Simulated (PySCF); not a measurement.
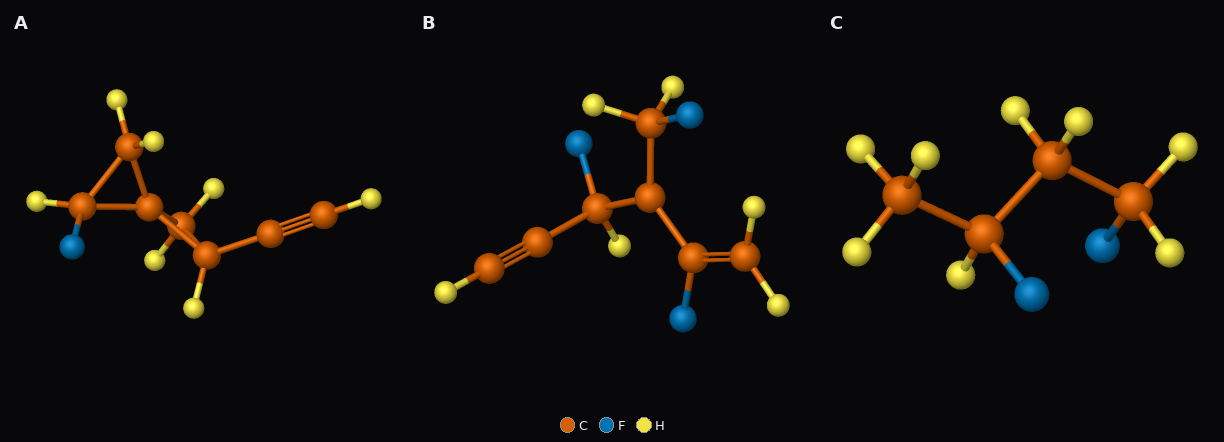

Source: calculation with PySCF.

```xyz
14
charge 0, multiplicity 1
C    -1.4602    0.1974   -0.8558
C    -0.7370   -0.0573    0.4439
F    -1.1833    0.8601    1.3848
C     0.7705    0.0680    0.3459
C     1.4633   -0.1975    1.6613
F     1.2252   -1.4915    2.0659
H    -2.5470    0.1230   -0.7075
H    -1.1639   -0.5377   -1.6183
H    -1.2312    1.2063   -1.2317
H    -0.9861   -1.0592    0.8349
H     1.0271    1.0855    0.0046
H     1.1440   -0.6366   -0.4149
H     1.0791    0.4849    2.4370
H     2.5531   -0.0547    1.5703
```

Which panel shows the molecule in this file?

C. The file holds C4H8F2, `C[C@H](F)CCF`.

Cost: 3 timed runs behind this (inputs of 14 to 16 atoms) took 12 s to 3.7 min of wall time each, on one thread (processor not recorded).
